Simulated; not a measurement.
# STM images of three layers of honeycomb PAs

Constant-current images of three layers of honeycomb PAs, simulated with PBE-D3(BJ), 24 × 24 k-points in the plane, at a sample bias of −1 V and +1 V. Heights count from the topmost atom.

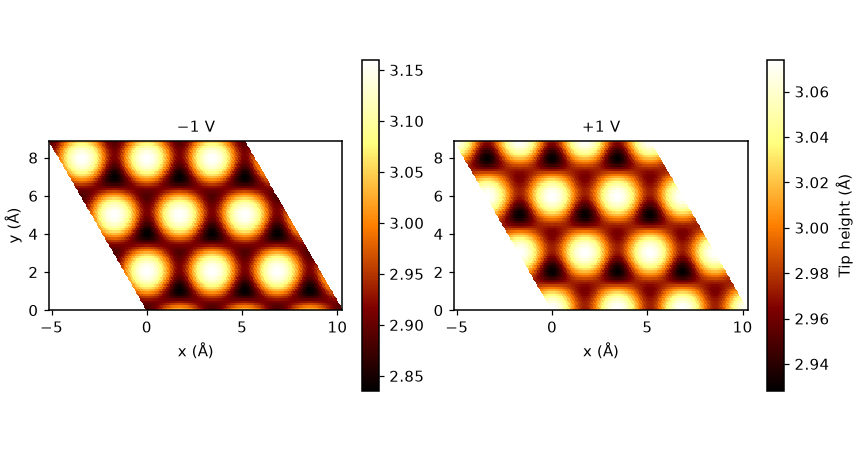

At −1 V, where electrons tunnel out of filled states of the sample, the tip stands highest over a P atom of the outermost layer, and its height varies by 0.33 Å. At +1 V, where electrons tunnel into empty states of the sample, the tip stands highest between the atoms, and its height varies by 0.15 Å. The images rest on the density of states at the tip's centre (Tersoff–Hamann), without a real tip's shape or forces. Whether such a sheet can be made isn't tested here.

Measured cost: 25 s on 2 threads of Intel Xeon 6975P-C (Granite Rapids), shared host (SCF and DOS, PBE-D3(BJ), AsP, 6 atoms, k-mesh 24×24×1, cutoff 420 eV).
